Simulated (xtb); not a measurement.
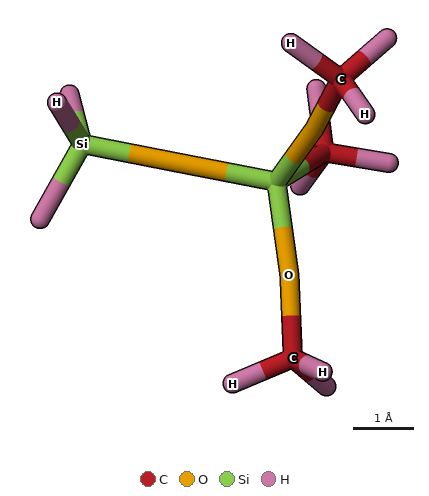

Figure 1. The input geometry (stick view, seen at a tilt). Bond lengths as drawn: C–H 1.09 to 1.10 Å, C–O 1.40 Å, C–Si 1.92 Å, H–Si 1.45 Å and O–Si 1.60 to 1.69 Å.

Calculation of the molecule and its ions of C₃H₁₂O₃Si₂

- system: C₃H₁₂O₃Si₂, SMILES CO[Si](C)(OC)O[SiH3]
- method: GFN1-xTB (xtb 6.7.1)

The geometry was optimised with GFN1-xTB.

## Input (start.xyz)
```
20

C     -0.72037400    -2.06148700     2.04165900
O     -0.60026600    -1.07314500     1.05692400
Si    -0.33296200    -0.00920600    -0.11115600
C     -1.60876600    -0.28477300    -1.51522600
O     -0.44372800     1.50191500     0.41043400
C     -0.41924400     2.84322600     0.81199400
O      1.21032700    -0.26382500    -0.75431400
Si     2.68815100    -0.50875800    -1.39058200
H     -0.85918800    -1.60073300     3.02714900
H      0.18114900    -2.68496100     2.06982700
H     -1.58419900    -2.70337400     1.83074300
H     -1.56875700    -1.29479800    -1.93247000
H     -2.63790000    -0.13858800    -1.17181400
H     -1.46932700     0.39999200    -2.35632300
H      0.55746200     3.29047400     0.59230900
H     -1.19257500     3.41173500     0.28149000
H     -0.60585200     2.92027800     1.88996900
H      3.44497400    -1.35391000    -0.48818500
H      3.34108700     0.77599300    -1.54860600
H      2.52838700    -1.15695400    -2.67742200
```

## File .CHRG
```
0
```

## File .UHF
```
0
```

Launch command:
```bash
xtb start.xyz --acc 1000 --vipea --gfn1 > run.log
```

## The program's output
```
* xtb version 6.7.1
   ID    Z sym.   atoms
    1    6 C      1, 4, 6
    2    8 O      2, 5, 7
    3   14 Si     3, 8
    4    1 H      9-20

           -------------------------------------------------
          |                Calculation Setup                |
           -------------------------------------------------

          program call               : xtb start.xyz --acc 1000 --vipea --gfn1
          coordinate file            : start.xyz
          omp threads                :                     1

########################################################################
[WARNING] Please study the warnings concerning your input carefully
-1- prog_main_parseArguments: The use of '--gfn1' is discouraged, please use '--gfn 1' next time
########################################################################

           -------------------------------------------------
          |                 G F N 1 - x T B                 |
           -------------------------------------------------

      * Hamiltonian:
        H0-scaling (s, p, d)           1.850000    2.250000    2.000000
        zeta-weighting                 0.000000
      * Dispersion:
        s8                             2.400000
        a1                             0.630000
        a2                             5.000000
        s9                             0.000000
      * Repulsion:
        kExp                           1.500000
        rExp                           1.000000
      * Coulomb:
        alpha                          2.000000
        third order                    atomic
        anisotropic                    false
      * Halogen bond correction:
        rad-scale                      1.300000
        damping                        0.440000

          ...................................................
          :                      SETUP                      :
          :.................................................:
          :  # basis functions                  68          :
          :  # atomic orbitals                  66          :
          :  # shells                           42          :
          :  # electrons                        50          :
          :  # halogen bonds                     0          :
          :  max. iterations                   250          :
          :  Hamiltonian                  GFN1-xTB          :
          :  restarted?                      false          :
          :  GBSA solvation                  false          :
          :  PC potential                    false          :
          :  electronic temp.          300.0000000     K    :
          :  accuracy                 1000.0000000          :
          :  -> integral cutoff          0.2000000E+02      :
          :  -> integral neglect         0.1000000E-04      :
          :  -> SCF convergence          0.1000000E-02 Eh   :
          :  -> wf. convergence          0.2000000E-01 e    :
          :  Broyden damping             0.4000000          :
          :  net charge                          0          :
          :  unpaired electrons                  0          :
          ...................................................

 iter      E             dE          RMSdq      gap      omega  full diag
   1    -31.1523649 -0.311524E+02  0.763E+00    7.03       0.0  T
   2    -31.1960164 -0.436515E-01  0.453E+00    7.11       1.0  T
   3    -31.1944219  0.159448E-02  0.743E-01    7.22       1.0  T
   4    -31.1940643  0.357573E-03  0.366E-01    7.30       1.0  T
   5    -31.1997480 -0.568371E-02  0.659E-02    7.32       1.0  T
   6    -31.1997695 -0.214951E-04  0.405E-02    7.29       1.0  T
   7    -31.1997890 -0.194349E-04  0.643E-03    7.30       3.5  T

   *** convergence criteria satisfied after 7 iterations ***

         #    Occupation            Energy/Eh            Energy/eV
      -------------------------------------------------------------
         1        2.0000           -0.7666405             -20.8613
       ...           ...                  ...                  ...
        19        2.0000           -0.4814299             -13.1004
        20        2.0000           -0.4711337             -12.8202
        21        2.0000           -0.4649501             -12.6519
        22        2.0000           -0.4576100             -12.4522
        23        2.0000           -0.4337412             -11.8027
        24        2.0000           -0.4314870             -11.7414
        25        2.0000           -0.4286936             -11.6653 (HOMO)
        26                         -0.1604329              -4.3656 (LUMO)
        27                         -0.1398371              -3.8052
        28                         -0.1396904              -3.8012
        29                         -0.1242483              -3.3810
        30                         -0.1227785              -3.3410
       ...                                ...                  ...
        66                          1.5569635              42.3671
      -------------------------------------------------------------
                  HL-Gap            0.2682608 Eh            7.2997 eV
             Fermi-level           -0.2945633 Eh           -8.0155 eV

 SCC (total)                   0 d,  0 h,  0 min,  0.026 sec
 SCC setup                      ...        0 min,  0.000 sec (  0.542%)
 Dispersion                     ...        0 min,  0.000 sec (  0.291%)
 classical contributions        ...        0 min,  0.000 sec (  0.118%)
 integral evaluation            ...        0 min,  0.007 sec ( 25.067%)
 iterations                     ...        0 min,  0.006 sec ( 21.826%)
 molecular gradient             ...        0 min,  0.013 sec ( 51.068%)
 printout                       ...        0 min,  0.000 sec (  1.037%)

         :::::::::::::::::::::::::::::::::::::::::::::::::::::
         ::                     SUMMARY                     ::
         :::::::::::::::::::::::::::::::::::::::::::::::::::::
         :: total energy             -30.940233259066 Eh    ::
         :: gradient norm              0.000138370205 Eh/a0 ::
         :: HOMO-LUMO gap              7.299747451269 eV    ::
         ::.................................................::
         :: SCC energy               -31.199788974124 Eh    ::
         :: -> electrostatic           0.090495634052 Eh    ::
         :: repulsion energy           0.267168229223 Eh    ::
         :: dispersion energy         -0.007612514164 Eh    ::
         :: halogen bond corr.         0.000000000000 Eh    ::
         :: add. restraining           0.000000000000 Eh    ::
         :: total charge               0.000000000000 e     ::
         :::::::::::::::::::::::::::::::::::::::::::::::::::::

           -------------------------------------------------
          |        vertical delta SCC IP calculation        |
           -------------------------------------------------

 iter      E             dE          RMSdq      gap      omega  full diag
   1    -30.6695389 -0.306695E+02  0.790E-01    7.30       0.0  T
   2    -30.6442909  0.252479E-01  0.103E+00    7.21       1.0  T
   3    -30.6429981  0.129281E-02  0.790E-01    6.84       1.0  T
   4    -30.6416875  0.131058E-02  0.970E-01    7.24       1.0  T
   5    -30.6515556 -0.986803E-02  0.836E-01    7.24       1.0  T
   6    -30.6840390 -0.324835E-01  0.199E-01    7.23       1.0  T
   7    -30.6852338 -0.119482E-02  0.150E-01    7.22       1.0  T
   8    -30.6847026  0.531267E-03  0.140E-01    7.20       1.0  T
   9    -30.6837287  0.973874E-03  0.183E-01    7.23       1.0  T
     SCC iter.                  ...        0 min,  0.011 sec
     gradient                   ...        0 min,  0.015 sec
------------------------------------------------------------------------
empirical IP shift (eV):    4.8455
delta SCC IP (eV):    9.1972
------------------------------------------------------------------------
           -------------------------------------------------
          |        vertical delta SCC EA calculation        |
           -------------------------------------------------

 iter      E             dE          RMSdq      gap      omega  full diag
   1    -31.1986977 -0.311987E+02  0.181E+00    0.80       0.0  T
   2    -31.1979774  0.720297E-03  0.138E+00    0.01       1.0  T
   3    -31.2515030 -0.535256E-01  0.934E-01    0.31       1.0  T
   4    -31.2276593  0.238437E-01  0.842E-01    0.02       1.0  T
   5    -31.2434514 -0.157921E-01  0.106E+00    0.47       1.0  T
   6    -31.2559961 -0.125447E-01  0.725E-01    0.19       1.0  T
   7    -31.2617438 -0.574767E-02  0.545E-01    0.13       1.0  T
   8    -31.2695549 -0.781110E-02  0.303E-01    0.07       1.0  T
   9    -31.2453904  0.241645E-01  0.614E-01    0.04       1.0  T
  10    -31.2531416 -0.775120E-02  0.535E-01    0.04       1.0  T
  11    -31.2738566 -0.207150E-01  0.122E-01    0.06       1.0  T
  12    -31.2746886 -0.832036E-03  0.575E-02    0.04       1.0  T
  13    -31.2748415 -0.152895E-03  0.196E-02    0.05       1.1  T
     SCC iter.                  ...        0 min,  0.009 sec
     gradient                   ...        0 min,  0.014 sec
------------------------------------------------------------------------
empirical EA shift (eV):    4.8455
delta SCC EA (eV):   -2.8032
------------------------------------------------------------------------
           -------------------------------------------------
          |                Property Printout                |
           -------------------------------------------------

    * Orbital Energies and Occupations

         #    Occupation            Energy/Eh            Energy/eV
      -------------------------------------------------------------
         1        2.0000           -0.6181834             -16.8216
       ...           ...                  ...                  ...
        14        2.0000           -0.3717792             -10.1166
        15        2.0000           -0.3671591              -9.9909
        16        2.0000           -0.3653573              -9.9419
        17        2.0000           -0.3444412              -9.3727
        18        2.0000           -0.3441610              -9.3651
        19        2.0000           -0.3360311              -9.1439
        20        2.0000           -0.3249245              -8.8416
        21        2.0000           -0.3180812              -8.6554
        22        2.0000           -0.3108004              -8.4573
        23        2.0000           -0.2865114              -7.7964
        24        2.0000           -0.2775971              -7.5538
        25        2.0000           -0.2774196              -7.5490
        26        0.6253            0.0016831               0.0458 (HOMO)
        27        0.2024            0.0034722               0.0945 (LUMO)
        28        0.1723            0.0036609               0.0996
        29                          0.0330099               0.8982
        30                          0.0465352               1.2663
        31                          0.0495384               1.3480
        32                          0.0699799               1.9043
        33                          0.0710790               1.9342
        34                          0.0720325               1.9601
        35                          0.0751551               2.0451
        36                          0.0756449               2.0584
        37                          0.0793926               2.1604
       ...                                ...                  ...
        66                          1.7135517              46.6281
      -------------------------------------------------------------
                  HL-Gap            0.0017892 Eh            0.0487 eV
             Fermi-level           -0.0678493 Eh           -1.8463 eV

  Mulliken/CM5 charges         n(s)   n(p)   n(d)
     1C     0.19338  0.07745   0.975  2.831  0.000
     2O    -0.39004 -0.45040   1.604  4.786  0.000
     3Si    0.53904  0.48692   0.867  1.410  1.183
     4C    -0.14161 -0.24966   0.998  3.143  0.000
     5O    -0.38988 -0.45025   1.604  4.786  0.000
     6C     0.19636  0.08043   0.972  2.831  0.000
     7O    -0.37024 -0.38708   1.633  4.737  0.000
     8Si    0.03923 -0.21966   1.095  2.051  0.815
     9H    -0.05617  0.00250   1.056  0.000  0.000
    10H    -0.04229  0.01651   1.042  0.000  0.000
    11H    -0.05988 -0.00121   1.060  0.000  0.000
    12H    -0.01118  0.04355   1.011  0.000  0.000
    13H    -0.01574  0.03893   1.016  0.000  0.000
    14H    -0.01124  0.04348   1.011  0.000  0.000
    15H    -0.03575  0.02306   1.036  0.000  0.000
    16H    -0.05239  0.00628   1.052  0.000  0.000
    17H    -0.04924  0.00943   1.049  0.000  0.000
    18H    -0.11299 -0.02229   1.113  0.000  0.000
    19H    -0.11359 -0.02293   1.114  0.000  0.000
    20H    -0.11578 -0.02508   1.116  0.000  0.000

Wiberg/Mayer (AO) data.
largest (>0.10) Wiberg bond orders for each atom

 ---------------------------------------------------------------------------
     #   Z sym  total        # sym  WBO       # sym  WBO       # sym  WBO
 ---------------------------------------------------------------------------
     1   6 C    3.876 --    11 H    0.974     9 H    0.974    10 H    0.973
                             2 O    0.925
     2   8 O    2.379 --     3 Si   1.354     1 C    0.925
     3  14 Si   5.090 --     5 O    1.354     2 O    1.354     7 O    1.153
                             4 C    0.993
     4   6 C    3.943 --     3 Si   0.993    14 H    0.959    12 H    0.959
                            13 H    0.956
     5   8 O    2.379 --     3 Si   1.354     6 C    0.925
     6   6 C    3.879 --    16 H    0.975    17 H    0.975    15 H    0.974
                             5 O    0.925
     7   8 O    2.541 --     8 Si   1.308     3 Si   1.153
     8  14 Si   4.316 --     7 O    1.308    18 H    0.951    19 H    0.951
                            20 H    0.950
     9   1 H    1.026 --     1 C    0.974
    10   1 H    1.028 --     1 C    0.973
    11   1 H    1.026 --     1 C    0.974
    12   1 H    1.032 --     4 C    0.959
    13   1 H    1.007 --     4 C    0.956
    14   1 H    1.032 --     4 C    0.959
    15   1 H    1.025 --     6 C    0.974
    16   1 H    1.023 --     6 C    0.975
    17   1 H    1.022 --     6 C    0.975
    18   1 H    0.986 --     8 Si   0.951
    19   1 H    0.986 --     8 Si   0.951
    20   1 H    0.985 --     8 Si   0.950
 ---------------------------------------------------------------------------

Topologies differ in total number of bonds
Writing topology from bond orders to xtbtopo.mol

 dipole moment from electron density (au)
     X       Y       Z
  -2.3064   0.5475   1.1026  total (Debye):    6.645

           -------------------------------------------------
          | TOTAL ENERGY              -31.015285808115 Eh   |
          | GRADIENT NORM               0.057791494782 Eh/α |
          | HOMO-LUMO GAP               0.048686023894 eV   |
           -------------------------------------------------

------------------------------------------------------------------------
------------------------------------------------------------------------
 total:
 *  cpu-time:     0 d,  0 h,  0 min,  0.096 sec
 * ratio c/w:     0.953 speedup
 SCF:
 *  cpu-time:     0 d,  0 h,  0 min,  0.085 sec
 * ratio c/w:     0.952 speedup
```

## Results in brief

- outcome: converged
- electrons treated: 50
- total energy: −30.940233 hartree
- dispersion energy: −0.007613 hartree
- basis functions: 68
- hardware: 1 thread of Intel Xeon @ 2.70GHz, 189 GiB of memory available, shared host
- peak memory: 0.073 GiB

## Remarks

Settings chosen away from the usual ones: method = gfn1-xtb; task = vipea; x = {"accuracy": 1000}; geo = {"prev": "A"}. These settings are looser than, or depart from, a standard set-up, so the numbers are not reference values for this system.
